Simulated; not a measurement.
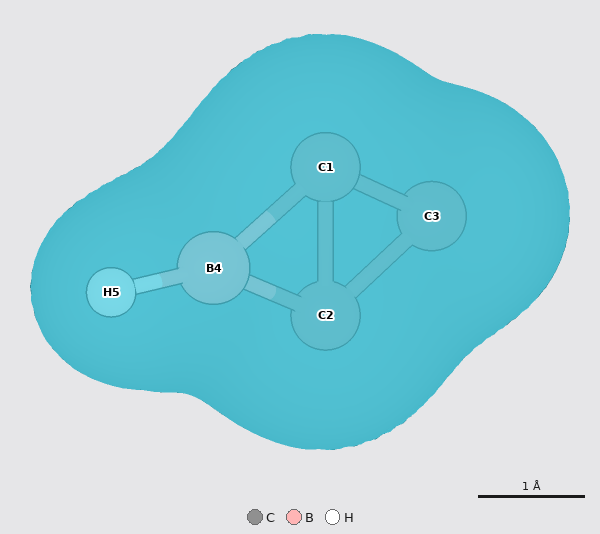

The picture shows: C3HB (SMILES B1[C+]2[C][C-]12). Isosurface of the total electron density at 0.1 e/Å³ (cyan), seen at a tilt.

Geometry: PBE0-D4/def2-TZVP.

All numbers below come from an electronic-structure code, isolated molecule in a Gaussian basis; Kohn-Sham density functional theory, functional PBE0.

```yaml
atoms:
  - { symbol: C, position_ang: [-0.2159, -0.4547, -0.5314] }
  - { symbol: C, position_ang: [-0.1214, 0.8418, 0.2003] }
  - { symbol: C, position_ang: [0.0207, -0.4086, 0.8770] }
  - { symbol: B, position_ang: [-0.3685, 0.8291, -1.2658] }
  - { symbol: H, position_ang: [-0.5512, 1.4101, -2.2717] }
```

How is the density connected at this value?

Answer. At this value the surface is in one piece. It bridges the sampled C–C (1.43 Å), C–B (1.49 Å), B–H (1.18 Å) and C–C (1.49 Å) contacts, where the density stays above the isovalue. On the grid the lowest density along these lines, outside the cores, is 1.9 e/Å³ (C–C, 1.43 Å), 1.3 e/Å³ (C–B, 1.49 Å), 1.3 e/Å³ (B–H, 1.18 Å) and 1.6 e/Å³ (C–C, 1.49 Å).

Time and hardware: the run behind this (5 atoms in its input) needed 3.9 s (wall time) on 2 threads of Intel Xeon at 2.5 GHz (Skylake/Cascade Lake). Command: `dft run input.yaml --threads 2 --pin off --max-ram 4350MiB --events-out events.jsonl --progress --plain --runs-dir runs`. The host was shared, and the program was a development build.
